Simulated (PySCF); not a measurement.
```xyz
36
charge 0, multiplicity 1
N    -0.3217    1.1160    1.6677
B     0.6253    1.8292    0.4680
B     1.0978    0.4015    1.3851
B    -0.1174    1.2214   -1.0128
B     0.7278   -1.0489    0.4232
B    -1.7380    0.3459    1.2318
B    -0.2454   -0.5647    1.8183
B    -1.1336    1.8124    0.3928
B     1.2900    0.3679   -0.3519
B    -0.1698   -0.6184   -1.0127
B    -1.1421   -1.1099    0.4293
B    -1.6365    0.3594   -0.5202
H    -0.3434    1.7426    2.4608
H     1.2276    2.7726    0.7084
H     2.0686    0.4879    2.1537
H    -2.5843    0.6156    1.9593
H    -0.1691   -0.9694    2.9065
H    -1.6725    2.8391    0.5005
H     2.3824    0.4250   -0.8285
H    -1.7512   -2.0721    0.2990
H    -2.6489    0.3905   -1.1266
S    -0.2792   -1.5467   -2.6403
C     1.1690   -2.6805   -2.6908
H     1.3555   -3.1915   -1.7260
H     2.0863   -2.1641   -2.9518
H     0.8687   -3.3661   -3.4807
S     0.0236    2.2993   -2.5946
C    -1.4176    3.4360   -2.3827
H    -1.2310    4.1375   -1.6596
H    -2.3171    2.9298   -2.1150
H    -1.5333    3.9235   -3.3859
S     1.8683   -2.6837    0.5110
C     1.8187   -3.2161    2.2335
H     0.9086   -3.9063    2.3763
H     1.6933   -2.4123    2.9704
H     2.7099   -3.7989    2.5300
```

Geometry: a frame of a GFN2-xTB molecular-dynamics simulation, not a minimum.

Work out the structure from the coordinates.

It has 36 atoms: 3 carbon, 18 hydrogen, 11 boron, 1 nitrogen and 3 sulfur (C₃H₁₈B₁₁NS₃).

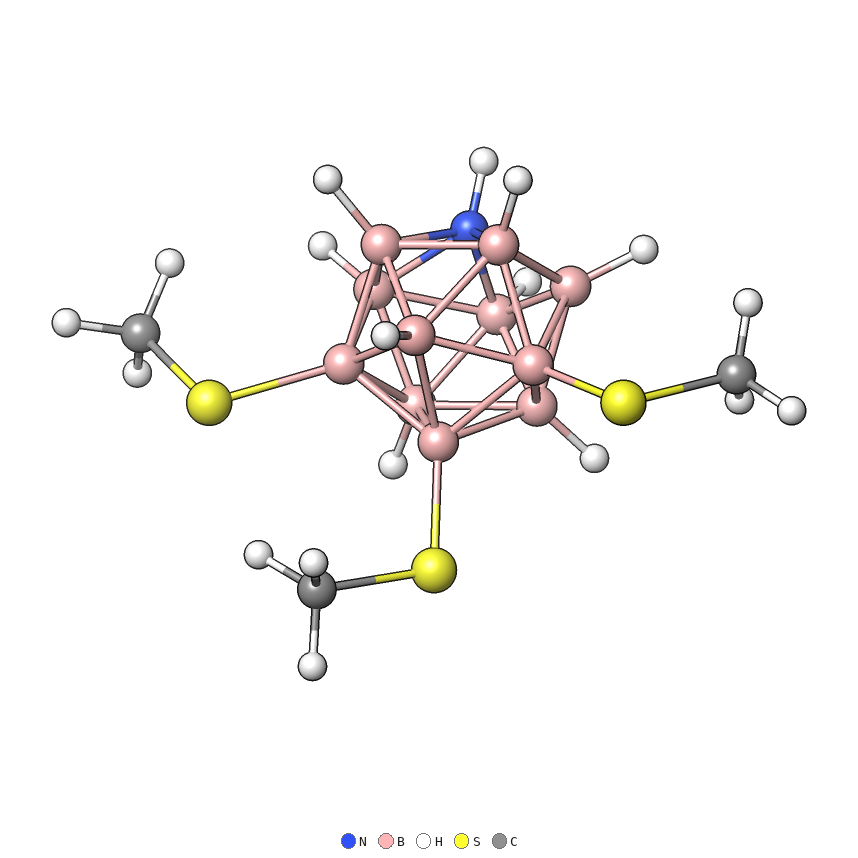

The calculation behind this (36 atoms in its input) took 36 s (wall time) on one thread of Intel Xeon Platinum 8488C, with a peak memory of 0.65 GiB. The host was shared, so the time is rough.
